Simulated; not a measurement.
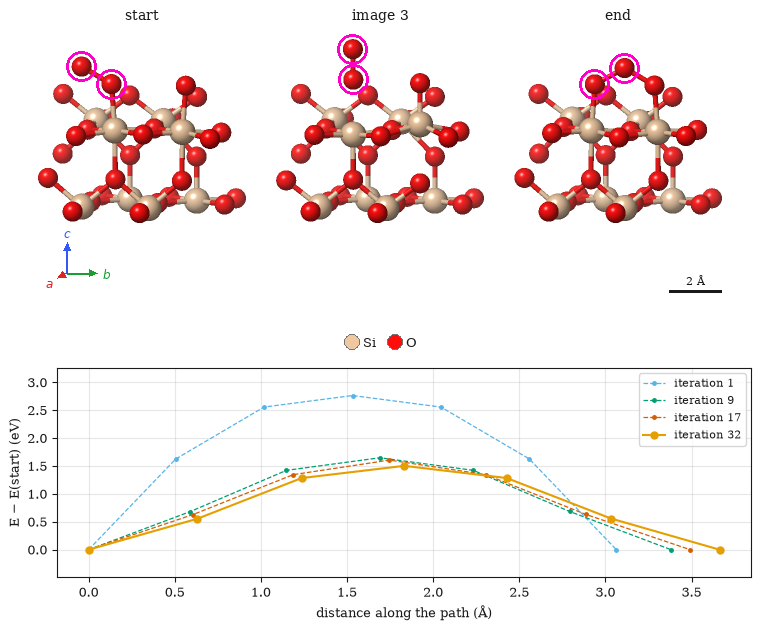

A search for the minimum-energy path of O on SiO2(110) (25 atoms in the cell) by the nudged elastic band. Images are numbered from 0 (start) to 6 (end). The plot follows the band through its iterations. The picture is a ball-and-stick view of the simulation cell, with the vacuum cut short (origin moved), seen slightly off an axis. The atoms that move most are ringed. Bonds to atoms that aren't drawn are left out.

These are results of an electronic-structure code, DFT PBEsol, scalar-relativistic, plane waves, PAW, not measurements. Set-up: plane-wave cutoff 420 eV; k-point mesh 2 × 2 × 1; Gaussian smearing 0.05 eV; spin collinear; 8 atoms held fixed; 5 movable images; climbing image; force threshold 0.05 eV/Å; iteration limit 32; optimiser L-BFGS; starting path by image-dependent pair potential.

**Did the band converge, and can the barrier be trusted?**

The result isn't final. The band hadn't converged when the run stopped after 32 iterations. The barrier read from it is provisional, though the highest image hardly moved in the last two iterations. The first iteration put the highest image at 2.77 eV. The barrier is about 1.50 eV in both directions, with image 3 at the top; the ends have the same energy.

Limits of the set-up: the periodic images lie only 5.3 Å apart, so the values are limited by the cell's size.

Cost: 42 min on 2 threads of Arm Neoverse V2, on a shared host, peak memory 2.1 GiB.

PAW datasets: the set soft_1.
